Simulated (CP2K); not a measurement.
# SiH2OF (SMILES O[SiH]F): GFN1-xTB

Aim: the vertical ionisation energy of SiH2OF at GFN1-xTB, from 2 runs. 

The results are computed with CP2K 2026.2.

1 further run of the same task is left out (it didn't finish).

**1. The molecule**

The species is SiH2OF (5 atoms), meant as a doublet with charge 0. As SMILES, `O[SiH]F`. The coordinates come from a PBE0-D4/def2-TZVP relaxation. This is one conformer, not always the lowest.

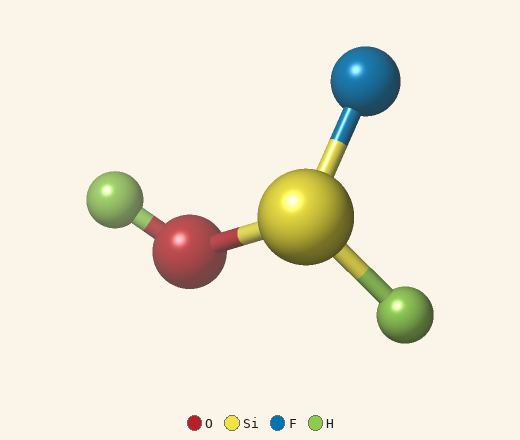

Viewed from a chosen angle; oxygen red, silicon yellow, fluorine blue, hydrogen green.

**2. The energy at GFN1-xTB**

The input, molecule.xyz:

```xyz
5

O     -0.615200    -0.884600    -0.276300
Si     0.283900     0.245700     0.493100
F      0.207000     1.646500    -0.283100
H     -1.564500    -0.765100    -0.338000
H      1.688800    -0.242600     0.404400
```

The input, run.inp:

```
&GLOBAL
  PROJECT_NAME run
  RUN_TYPE ENERGY
  PRINT_LEVEL MEDIUM
&END GLOBAL
&FORCE_EVAL
  METHOD QUICKSTEP
  &DFT
    MULTIPLICITY 2
    SPIN_POLARIZED T
    # Quickstep
    &QS
      METHOD XTB
      EPS_DEFAULT 1.0E-10
      &XTB
        GFN_TYPE 1
        CHECK_ATOMIC_CHARGES F
      &END XTB
    &END QS
    # no periodic images
    &POISSON
      PERIODIC NONE
      POISSON_SOLVER ANALYTIC
    &END POISSON
    # self-consistent field
    &SCF
      SCF_GUESS ATOMIC
      EPS_SCF 1.0E-07
      MAX_SCF 40
      &OT
        MINIMIZER DIIS
        PRECONDITIONER FULL_ALL
      &END OT
      &OUTER_SCF
        EPS_SCF 1.0E-07
        MAX_SCF 5
      &END OUTER_SCF
    &END SCF
    &PRINT
      &MOMENTS
        PERIODIC F
        REFERENCE COM
        MAX_MOMENT 1
      &END MOMENTS
      &MO_CUBES
        NLUMO 1
        NHOMO -1
        WRITE_CUBE F
      &END MO_CUBES
      &HIRSHFELD OFF
      &END HIRSHFELD
    &END PRINT
  &END DFT
  &SUBSYS
    &CELL
      ABC 11.3 10.5 8.8
      PERIODIC NONE
    &END CELL
    &TOPOLOGY
      COORD_FILE_NAME molecule.xyz
      COORD_FILE_FORMAT XYZ
      &CENTER_COORDINATES
      &END CENTER_COORDINATES
    &END TOPOLOGY
  &END SUBSYS
&END FORCE_EVAL
```

On the command line:

```
$ OMP_NUM_THREADS=1 cp2k.psmp -i run.inp > run.out 2>&1
```

Standard output:

```text
CP2K| version string:                                       CP2K version 2026.2
[...]
 GLOBAL| Method name                                                        CP2K
[...]
 GLOBAL| Run type                                                         ENERGY
[...]
                             - Atoms:                                          5
[...]
                             - Spherical basis functions:                     21
[...]
 Number of electrons:                                                         10
[...]
     1 OT DIIS     0.15E+00    0.0     0.07675744       -12.7198055225 -1.27E+01
[...]
    17 OT DIIS     0.15E+00    0.0     0.00000008       -12.8470797868 -2.36E-12
  *** SCF run converged in    17 steps ***
[...]
 TB_DIPOLE| Moment [Debye]         -1.03472176      -0.58364409       1.40242796
 TB_DIPOLE| Derivative [a.u.]       0.00000000       0.00000000       0.00000000
[...]
 ENERGY| Total FORCE_EVAL ( QS ) energy [hartree]            -12.847079786849182
[...]
```

Run time: 0.48 s. Hardware: 1 thread of Arm Neoverse V2, shared host.

**3. The singlet cation, same level**

molecule.xyz is that of step 2.

The input, qs.inp:

```
&GLOBAL
  PROJECT_NAME qs
  RUN_TYPE ENERGY
  PRINT_LEVEL MEDIUM
&END GLOBAL
&FORCE_EVAL
  METHOD QUICKSTEP
  &DFT
    CHARGE 1
    &QS
      METHOD XTB
      EPS_DEFAULT 1.0E-10
      &XTB
        GFN_TYPE 1
        CHECK_ATOMIC_CHARGES F
      &END XTB
    &END QS
    &POISSON
      PERIODIC NONE
      POISSON_SOLVER ANALYTIC
    &END POISSON
    &SCF
      SCF_GUESS ATOMIC
      EPS_SCF 1.0E-07
      MAX_SCF 40
      &OT
        MINIMIZER DIIS
        PRECONDITIONER FULL_ALL
      &END OT
      &OUTER_SCF
        EPS_SCF 1.0E-07
        MAX_SCF 5
      &END OUTER_SCF
    &END SCF
    &PRINT
      &MOMENTS
        PERIODIC F
        REFERENCE COM
        MAX_MOMENT 1
      &END MOMENTS
      &MO_CUBES
        NLUMO 1
        NHOMO -1
        WRITE_CUBE F
      &END MO_CUBES
      &HIRSHFELD OFF
      &END HIRSHFELD
    &END PRINT
  &END DFT
  &SUBSYS
    &CELL
      ABC 11.3 10.5 8.8
      PERIODIC NONE
    &END CELL
    &TOPOLOGY
      COORD_FILE_NAME molecule.xyz
      COORD_FILE_FORMAT XYZ
      &CENTER_COORDINATES
      &END CENTER_COORDINATES
    &END TOPOLOGY
  &END SUBSYS
&END FORCE_EVAL
```

On the command line:

```
$ OMP_NUM_THREADS=1 cp2k.psmp -i qs.inp > qs.out 2>&1
```

Standard output:

```text
CP2K| version string:                                       CP2K version 2026.2
[...]
 GLOBAL| Method name                                                        CP2K
[...]
 GLOBAL| Run type                                                         ENERGY
[...]
                             - Atoms:                                          5
[...]
                             - Spherical basis functions:                     21
[...]
 Number of electrons:                                                         18
[...]
     1 OT DIIS     0.15E+00    0.0     0.45034282       -12.0434079270 -1.20E+01
[...]
    11 OT DIIS     0.15E+00    0.0     0.00000002       -12.3923684940 -1.27E-12
  *** SCF run converged in    11 steps ***
[...]
 TB_DIPOLE| Moment [Debye]          0.47935604      -1.80466544       2.06146073
 TB_DIPOLE| Derivative [a.u.]       0.00000000       0.00000000       0.00000000
[...]
 ENERGY| Total FORCE_EVAL ( QS ) energy [hartree]            -12.392368493979495
[...]
```

Wall time 0.56 s (1 thread of Arm Neoverse V2, shared host).

**4. Results**

Level: GFN1-xTB.

| quantity | value |
| --- | --- |
| doublet SiH2OF: total energy | -12.84708 Eh |
| doublet SiH2OF: dipole moment (from atomic charges alone) | 1.84 D |
| doublet SiH2OF: HOMO energy (highest over α and β) | -8.65 eV |
| doublet SiH2OF: dispersion energy | -2.32 kJ/mol |
| singlet cation: total energy | -12.39237 Eh |
| singlet cation: HOMO energy | -20.48 eV |
| singlet cation: dispersion energy | -2.32 kJ/mol |
| vertical ionisation energy (to the singlet cation) | 12.373 eV |

The vertical ionisation energy comes to 12.37 eV (285 kcal/mol). Only the singlet of the ionised species was computed; a triplet could lie lower. xTB total energies overstate such differences by several eV unless an empirical shift is taken off; none is applied here. The dipole (doublet SiH2OF) comes from point charges on the atoms alone, without atomic dipoles, so it is partial.
